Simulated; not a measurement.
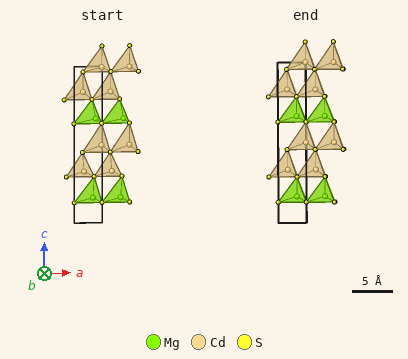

The structure of crystalline MgCd2S3 (a generated structure, set up in P1) (coarse preliminary run) before (left) and after (right) a relaxation, at one scale.

The picture is a polyhedral view of the cell of the calculation, repeated 2 × 1 × 1 with one cell outlined, seen along the b axis.

Computed with DFT PBE, scalar-relativistic, plane waves, PAW.

Input
```yaml
crystal:
  lattice:
    - [4.1603756632, -0.1121736141, 0.0433676797]
    - [-2.1773330311, 3.605046203, -0.0300994002]
    - [0.2120746402, -0.0475198387, 19.7280098466]
  atoms:
    - { symbol: Mg, position: [0.6685079228, 0.2963741219, 0.1606887808] }
    - { symbol: Mg, position: [0.7725402923, 0.4104262882, 0.6654926806] }
    - { symbol: Cd, position: [-0.0143651962, 0.0251800836, -0.0045034566] }
    - { symbol: Cd, position: [-0.0166816871, 0.0352604229, 0.4968162065] }
    - { symbol: Cd, position: [0.3501522507, 0.6166923756, 0.3293805378] }
    - { symbol: Cd, position: [0.3084743684, 0.6534197631, 0.8378458552] }
    - { symbol: S, position: [0.2955068817, 0.6445076435, 0.4508122568] }
    - { symbol: S, position: [0.3101640566, 0.6415872236, 0.9646631399] }
    - { symbol: S, position: [0.7144339534, 0.3434872243, 0.2956460169] }
    - { symbol: S, position: [0.6336610722, 0.3580735294, 0.7888961399] }
    - { symbol: S, position: [-0.0054890557, -0.0100217964, 0.1293779913] }
    - { symbol: S, position: [-0.016904859, -0.0149868798, 0.634883851] }
basis:
  ecutwfc: 420
kpoints:
  mp_grid: { grid: [6, 6, 1] }
hamiltonian:
  xc: pbe
scf:
  occupations: { method: gaussian, width: 0.1 }
  lower_state_search: "off"
output:
  forces: true
  stress: true
  eigenvalues: true
relax:
  adjacent_minimum: "off"
  f_tol: 0.025
  max_steps: 60
  cell: { stress_tol: 0.25 }
```

Run as
```bash
dft run input.yaml --threads 1 --pin off --max-ram 2560MiB --backend cpu --events-out ev --progress --plain --runs-dir out
```

Describe what moved and what it gained.

Answer. Over 3 accepted moves (4 points after the start) the energy falls by 134 meV per atom. The largest force component goes from 2.5 to 0.023 eV/Å. Pressure: 3.56 GPa at the start and −0.06 GPa at the end. At 1 point the geometry stayed and the basis and grid were re-selected for the new cell (energy shift of 0.1 meV per atom at most each time). The largest move relative to the cell is that of Mg2, 0.38 Å along [−3 −2 0]. By element the largest moves are Mg 0.38 Å, S 0.24 Å, Cd 0.24 Å. The drawn cell changes as follows: a 4.162 → 4.147 Å (−0.4 %), b 4.212 → 4.150 Å (−1.5 %), c 19.729 → 20.232 Å (+2.5 %), α 90.8° → 90.1°, β 88.8° → 89.8°, γ 122.7° → 120.3°; the volume changes by +3.3 %. Some distances before and after: Mg2–S12 2.840 → 2.501 Å, Mg2–S12 (another image) 2.172 → 2.500 Å, Cd3–S8 2.271 → 2.552 Å, Mg1–S9 2.670 → 2.465 Å. Bond angles that change, for instance: S12–Mg2–S12 131.4° → 112.1°, Mg2–S12–Mg2 131.4° → 112.1°, S10–Mg2–S12 91.8° → 106.9°. The space group, which depends on the tolerance, stays P1 (No. 1).

A run of the PBE cell relaxation behind this (12 atoms in its input) needed 5.5 min (wall time) on one thread of Intel Xeon Platinum 8259CL (Skylake/Cascade Lake), with a peak memory of 0.75 GiB. The host was shared, and the program was a development build.
